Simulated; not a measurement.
Run report: GdO, single-point calculation

- system: GdO (F-43m, 2 atoms in the cell)
- method: DFT PBEsol, scalar-relativistic, plane waves, PAW, no spin polarisation

It belongs to a series of runs on one base structure; here: constrained RPA, f model. Figures and captions count atoms from 1; the log counts them from 0 in places.

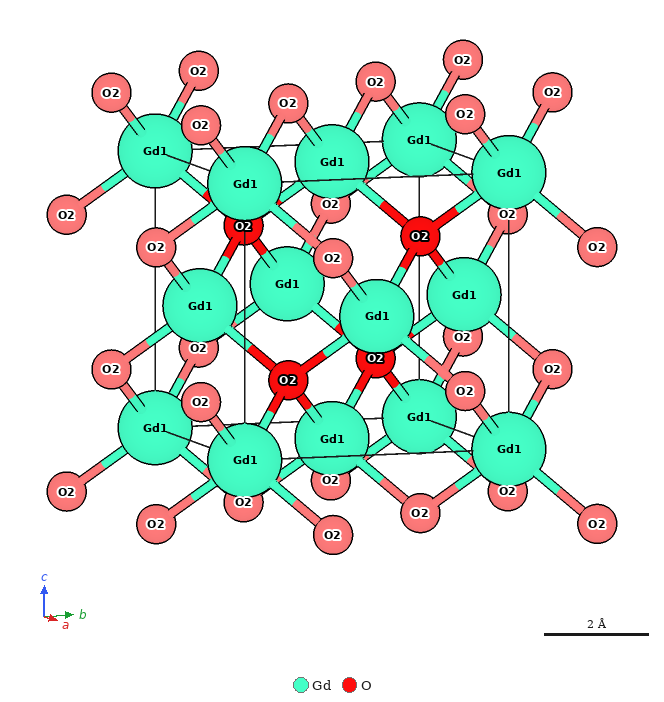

The structure as given in the input (ball-and-stick view of the cell 4 times as large as that of the calculation, set on its symmetry axes, seen slightly off an axis; neighbours outside the cell are drawn fainter; atoms are numbered from 1 in the order of the input).

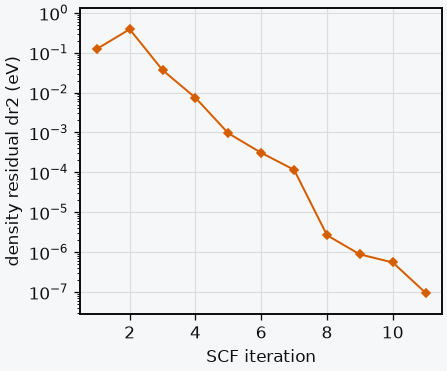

Convergence of the self-consistent field: density residual dr2 against the SCF iteration. The residual comes down, with one marked jump up, by a factor of about 3, at step 2.

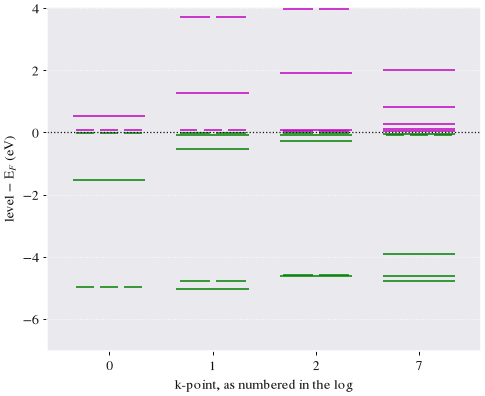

Kohn–Sham levels near the Fermi level (dotted) at the few k-points that the log prints; levels within 0.02 eV of each other stand side by side. The system is metallic on the full mesh.

These pictures come from the run below.

## Input
```yaml
crystal:
  lattice:
    - [0.0, 2.7, 2.7]
    - [2.7, 0.0, 2.7]
    - [2.7, 2.7, 0.0]
  atoms:
    - { symbol: Gd, position: [0.0, 0.0, 0.0] }
    - { symbol: O, position: [0.25, 0.25, 0.25] }
basis:
  ecutwfc: 420
  ecutrho_ratio: 4
kpoints:
  mp_grid: { grid: [4, 4, 4] }
hamiltonian:
  xc: pbesol
scf:
  occupations: { method: gaussian, width: 0.05 }
  n_extra_bands: 19
output:
  eigenvalues: true
  crpa:
    accuracy: sum_over_states
    n_empty_bands: 131
    ecut_chi: 150.0
    kmesh: [4, 4, 4]
    target_bands: [v4, c3]
    projections: [{ species: Gd, l: f }]
```

Run as:
```bash
dft run input.yaml --threads 4 --pin off --max-ram 6144MiB --backend cpu --events-out ev --progress --plain --runs-dir out
```

## Log
```
Gd: projections on atomic orbitals take those of the free atom [Kr 4d10] 4f7 5s2 5p6 5d1 6s2, of charge +0.00 (hamiltonian.pseudopotentials.projection_atoms); the dataset's partial waves leave at most 2.5e-4 of an orbital's norm unspanned inside its sphere
scf.n_extra_bands = 19 over 12 filled bands (N_el = 24.0): the run solves 31 bands
Engine: dft, aarch64-unknown-linux-gnu
Pseudopotentials: kind: paw
Pseudopotential: Gd, paw, valence charge 18, recommended cutoff 420 eV (normal), Gd.paw
Pseudopotential: O, paw, valence charge 6, recommended cutoff 420 eV (normal), O.paw
Functional definition: PBEsol
  exchange = pbesol_x
  correlation = pbesol_c
Crystal: 2 atoms, lattice volume = 39.366 Å³
Basis set: ecut = 420 eV, 749 PW (Γ)
Bands: 31, of which v1, the nominal top of the filled ones, is band 12 counted from 1 (11 counted from 0)
Symmetry: 24 space group operations
Space group: F-43m (ITA 216), of the structure as read, at distance tolerance 3.4e-5 Å
k-points: 8 of 64 (time reversal used)
Non-local potential: Gd, projectors of the file, l = 0: 3, l = 1: 2, l = 2: 2, l = 3: 3
Non-local potential: O, projectors of the file, l = 0: 2, l = 1: 2, l = 2: 1
PAW form: soft (Blöchl's): semilocal exchange-correlation on the pseudo side does not see the compensation charge
PAW frozen core: Gd, regenerated for the run's functional, and the local potential with it (the file was generated under x = pbe(κ = 0.804, μ = 0.2195149727645171), c = pbe(β = 0.06672455060314922))
PAW frozen core: O, regenerated for the run's functional, and the local potential with it (the file was generated under x = pbe(κ = 0.804, μ = 0.2195149727645171), c = pbe(β = 0.06672455060314922))
PAW one-centre angular grid: Gd, 590 points (default); XC on 64 Gauss nodes
PAW one-centre angular grid: O, 110 points (default); XC on 64 Gauss nodes
Initial density: superposition of atomic densities (neutral atoms: chi_scale 0, normalization atom), corrected by the library's trained network
Initial wavefunctions: pseudopotential atomic-orbital guess
Functional: x = pbesol(κ = 0.804, μ = 0.12345679012345678), c = pbesol(β = 0.046)
SCF iter   1: F=—  HF=-9784.648011 eV  |F-HF|=—  |Δ(HF+E_count)|=         —  Δρ=2.11e-2  dr2=1.24e-1  ethr=1.77e-3  ⟨swp⟩=5.6  Hψ=1198  notcnv=0  defer=26
preconditioner: auto → LDOS  [metal: Δε(μ)=0.022 eV  Ē_g=19.053 eV  σ=0.050 eV  W_gap=0.25  n_scr=14 (ndim 8)  ℏωp=27.8 eV  f_vac=0.021  D(μ)=44.60/eV (n_scr^D=1916)  β→1.0]
SCF iter   2: F=—  HF=-9784.742124 eV  |F-HF|=—  |Δ(HF+E_count)|=   9.41e-2  Δρ=4.83e-2  dr2=3.88e-1  ethr=5.16e-4  ⟨swp⟩=2.4  Hψ=458  notcnv=0  defer=75  recentre
SCF iter   3: F=—  HF=-9784.635118 eV  |F-HF|=—  |Δ(HF+E_count)|=   1.07e-1  Δρ=1.40e-2  dr2=3.67e-2  ethr=5.16e-4  ⟨swp⟩=2.6  Hψ=327  notcnv=0  defer=75
SCF iter   4: F=—  HF=-9784.621427 eV  |F-HF|=—  |Δ(HF+E_count)|=   1.37e-2  Δρ=5.06e-3  dr2=7.43e-3  ethr=1.53e-4  ⟨swp⟩=1.5  Hψ=303  notcnv=0  defer=71
SCF iter   5: F=—  HF=-9784.620807 eV  |F-HF|=—  |Δ(HF+E_count)|=   6.20e-4  Δρ=2.17e-3  dr2=9.55e-4  ethr=3.09e-5  ⟨swp⟩=1.4  Hψ=178  notcnv=0  defer=71
SCF iter   6: F=—  HF=-9784.620576 eV  |F-HF|=—  |Δ(HF+E_count)|=   2.31e-4  Δρ=9.26e-4  dr2=3.09e-4  ethr=3.98e-6  ⟨swp⟩=1.9  Hψ=233  notcnv=0  defer=71
SCF iter   7: F=—  HF=-9784.620570 eV  |F-HF|=—  |Δ(HF+E_count)|=   6.10e-6  Δρ=7.10e-4  dr2=1.16e-4  ethr=1.29e-6  ⟨swp⟩=1.0  Hψ=175  notcnv=0  defer=71
SCF iter   8: F=—  HF=-9784.620544 eV  |F-HF|=—  |Δ(HF+E_count)|=   2.57e-5  Δρ=1.57e-4  dr2=2.65e-6  ethr=4.83e-7  ⟨swp⟩=1.0  Hψ=175  notcnv=0  defer=71
SCF iter   9: F=—  HF=-9784.620543 eV  |F-HF|=—  |Δ(HF+E_count)|=   1.03e-6  Δρ=5.24e-5  dr2=8.77e-7  ethr=1.10e-8  ⟨swp⟩=1.1  Hψ=179  notcnv=0  defer=71
SCF iter  10: F=—  HF=-9784.620543 eV  |F-HF|=—  |Δ(HF+E_count)|=   1.63e-7  Δρ=3.92e-5  dr2=5.51e-7  ethr=3.65e-9  ⟨swp⟩=2.1  Hψ=216  notcnv=0  defer=71
SCF iter  11: F=-9784.620543 eV  HF=-9784.620543 eV  |F-HF|=1.19e-7  |Δ(HF+E_count)|=   4.24e-8  Δρ=1.61e-5  dr2=9.49e-8  ethr=4.17e-10  ⟨swp⟩=6.8  Hψ=1088  notcnv=0
SCF 1 converged in 11 iterations: F = -9784.620543 eV  dr2 = 9.49e-8
  greatest PAW one-centre occupation: 0.992 electrons in one spin orbital (limit 2), on the Gd atom at site 0 (counted from 0), in its partial waves of l = 0
NSCF: frozen V_eff on 8 k-points
NSCF: frozen V_eff on 64 k-points
cRPA screening: q 1/64
cRPA screening: q 2/64
cRPA screening: q 10/64 (q-point 3)
cRPA screening: q 14/64 (q-point 6)
cRPA screening: q 20/64 (q-point 7)
cRPA screening: q 44/64 (q-point 8)
cRPA screening: q 56/64 (q-point 11)
cRPA screening: q 59/64 (q-point 28)
SCF converged after 11 iterations
Free energy (F): -9784.620543 eV
Harris-Foulkes:  -9784.620543 eV  (|F-HF|=1.19e-7)
Internal energy: -9784.556774 eV  (E = F + TS)
E sigma→0 (E₀):  -9784.588658 eV
Entropy (-TS):   -0.063769 eV (-31.885 meV/atom)
Fermi energy:    11.538247 eV
--- Per-component energies (eV) ---
  E_band       = 6.264682
  E_kinetic    = 571.831977
  E_local      = -2527.118458  (includes V_loc(G=0)·N_el)
  E_nonlocal   = 362.200952
  E_hartree    = 1045.512056
  E_xc         = -300.404602
  E_vxc        = -340.729767  (∫ρ·V_xc dr)
  E_paw        = -6505.646073  (= ΣΔE_a)
  E_vpaw       = -150.929207  (= ΣTr[D̂ρ^β])
  E_aug_tail   = 0.002403  (compensation charges beyond the density's cutoff)
  E_ewald      = -2431.631488
  E_core_change = 0.696459  (= ΣΔE_core)
  E_smearing   = -0.063769  (= −TS)
  E_closure    = -0.000000  (closes the sum)
  Σ components = -9784.620543   (vs F -9784.620543, Δ=0.00e0)
--- Band table (eV; the first three rows and the last of 8) ---
  k-point 0: bands = ["-30.5855", "-8.4288", "-8.4288", "-8.4288", "-7.1719", "6.5613", "6.5613", "6.5613", "10.0182", "11.5105", "11.5105", "11.5105", "11.6185", "11.6185", "11.6185", "12.0728", "15.7718", "15.7718", "17.6448", "17.6448", "17.6448", "23.8586", "24.2408", "24.2408", "24.2408", "31.7609", "31.7609", "31.7609", "33.1714", "35.2191", "35.2191"]
  k-point 1: bands = ["-30.5608", "-9.3410", "-8.4788", "-8.4788", "-6.3619", "6.4903", "6.7719", "6.7719", "11.0029", "11.4627", "11.5069", "11.5069", "11.6212", "11.6213", "11.6213", "12.8015", "15.2387", "15.2387", "16.6098", "18.3162", "18.3162", "20.8747", "25.5248", "25.5248", "26.5893", "29.7505", "29.7505", "30.8968", "34.3634", "34.3634", "35.1813"]
  k-point 2: bands = ["-30.5358", "-9.8886", "-8.5279", "-8.5279", "-5.9467", "6.9115", "6.9576", "6.9576", "11.2795", "11.4501", "11.5061", "11.5061", "11.5858", "11.5858", "11.6240", "13.4566", "15.5214", "15.5214", "15.7144", "17.9740", "17.9740", "20.8616", "24.3606", "26.3722", "26.3722", "30.7502", "30.7502", "32.4431", "32.4431", "35.0161", "36.4557"]
  k-point 7: bands = ["-30.5194", "-9.9523", "-8.8321", "-8.6925", "-5.5268", "6.7654", "6.9086", "7.6379", "11.4454", "11.4557", "11.4633", "11.5057", "11.5711", "11.6433", "11.8156", "12.3716", "13.5593", "16.4891", "17.6872", "19.0539", "20.8762", "20.9409", "22.7669", "23.1139", "27.9552", "29.1146", "29.6716", "30.4044", "30.9545", "34.8207", "34.8219"]
--- cRPA (band scheme, projected local orbitals): target bands 9..15 (1-based), 7 Wannier function(s), 4×4×4 mesh, 143 bands' worth read of 148 solved, ecut_chi 150.0 eV, v(q+G=0) probe_charge, pair densities all_electron ---
  bands read: the sum over 143 bands ends inside a degenerate multiplet in 12 slots, whose members it reads at an even weight; the widest, k=1: bands 143 to 144 (counted from 1) at 1/2 each
  χ-basis size per q: N_G = 156..174
  window electrons = 8.0000, filled by tetrahedron_uncorrected; constrained ε̄⁻¹(q = 0, 0) head = 0.147529; min gauge Gram eig = 0.2235
  U and J over all bands: no bound (output.crpa.accuracy: sum_over_states); those below are of the sums over the bands read on the sphere of ecut_chi, with what the atoms add
  Kanamori averages over each shell's own Wannier functions (sites counted from 0, functions from 1):
    Site 0, 4F, 7 of 7 f orbitals (Wannier functions 1, 2, 3, 4, 5, 6, 7; wannier90's mr 1, 2, 3, 4, 5, 6, 7):
      screened: U = 3.9084 eV, U' = 2.5781 eV, J = 0.6040 eV
      screened f-shell averages: U_bar = F0 = 2.7682 eV, J_bar = 0.7940 eV
      bare: V = 27.9391 eV, V' = 26.2220 eV, J = 0.7364 eV
      bare f-shell averages: V_bar = F0 = 26.4673 eV, J_bar = 0.9817 eV
  Hermiticity witness max|P − P†| over intra, direct and exchange elements: 2.49e-14 eV (screened), 7.11e-15 eV (bare)
  Reality witness max|Im| over intra, direct and exchange elements: 3.23e-12 eV (screened), 3.82e-12 eV (bare)
```

## File populations.tsv
```
format = "dft-crpa/5"
scheme = "band"
gauge = "projected_orbitals"
pair_densities = "all_electron"
projection_atoms = { Gd = "[Kr 4d10] 4f7 5s2 5p6 5d1 6s2" }
channels = "unpolarised"
target_bands = [9, 15] # 1-based inclusive; [v4, c3]
n_wann = 7
kmesh = [4, 4, 4]
coulomb_singularity = "probe_charge" # how the value at q + G = 0 is made
n_bands = 143 # of the sum over states
n_bands_solved = 148 # n_bands and the guard bands above it
multiplets_cut = [{ ik = 1, bands_in_whole_multiplets = 142, multiplet_ends_at = 144 }, { ik = 2, bands_in_whole_multiplets = 142, multiplet_ends_at = 144 }, { ik = 3, bands_in_whole_multiplets = 142, multiplet_ends_at = 144 }, { ik = 4, bands_in_whole_multiplets = 142, multiplet_ends_at = 144 }, { ik = 8, bands_in_whole_multiplets = 142, multiplet_ends_at = 144 }, { ik = 12, bands_in_whole_multiplets = 142, multiplet_ends_at = 144 }, { ik = 16, bands_in_whole_multiplets = 142, multiplet_ends_at = 144 }, { ik = 21, bands_in_whole_multiplets = 142, multiplet_ends_at = 144 }, { ik = 32, bands_in_whole_multiplets = 142, multiplet_ends_at = 144 }, { ik = 42, bands_in_whole_multiplets = 142, multiplet_ends_at = 144 }, { ik = 48, bands_in_whole_multiplets = 142, multiplet_ends_at = 144 }, { ik = 63, bands_in_whole_multiplets = 142, multiplet_ends_at = 144 }] # where n_bands ends inside a multiplet, whose members the sum reads at an even weight
ecut_chi_ev = 150.0 # of the sum over states
n_g_chi_min = 156 # of the sum over states
n_g_chi_max = 174 # of the sum over states
occupation_method = "tetrahedron_uncorrected" # the fill of the pass's bands
window_electrons = 8.00000000000001
eps_inv_head = 0.1475290083983465 # over all bands where the run has bounds, under no bound itself
head_ev = 0.450922335179087 # what the value at q + G = 0 adds to the screened u_ev, u_prime_ev and u_bar_ev
gauge_min_gram_eig = 0.22352224014048677
accuracy = "sum_over_states" # no bound

[[shells]]
site = 0 # counted from 0, as a deck's `site` is
l = "f"
label = "4F" # of the pseudo-atomic shell
wannier_functions = [1, 2, 3, 4, 5, 6, 7] # counted from 1, as the tensor files' indices are
mr = [1, 2, 3, 4, 5, 6, 7] # each function's real harmonic by wannier90's number, 1 to 2l+1, in the order of wannier_functions

[shells.screened]
u_ev = 3.908357293394354
u_prime_ev = 2.578127963850328
j_ev = 0.6039527105013967
u_bar_ev = 2.76816072521376
j_bar_ev = 0.7939854718648289

[shells.bare]
v_ev = 27.939134231289984
v_prime_ev = 26.22203589920353
j_ev = 0.7363660379829868
v_bar_ev = 26.467335660930164
j_bar_ev = 0.9816657997096232
```

## Results in brief

| quantity | value |
| --- | --- |
| outcome | converged |
| space group (tolerance 0.01 Å) | F-43m (216) |
| electrons treated | 24 |
| free energy | −9784.6205 eV |
| Fermi energy | 11.538 eV |
| gap on the k-point mesh | none (metallic) |
| hardware | 4 threads of Arm Neoverse V2, 24 GiB of memory available, shared host |
| wall time | 6.2 s (CPU time 21 s) |
| peak memory | 0.64 GiB |

## Notes

The f shell of Gd is treated without spin polarisation, U or a localised state, so a metallic result may be an artefact of the set-up. The k-point mesh is coarse for a cell of this size, so the results may not be converged.
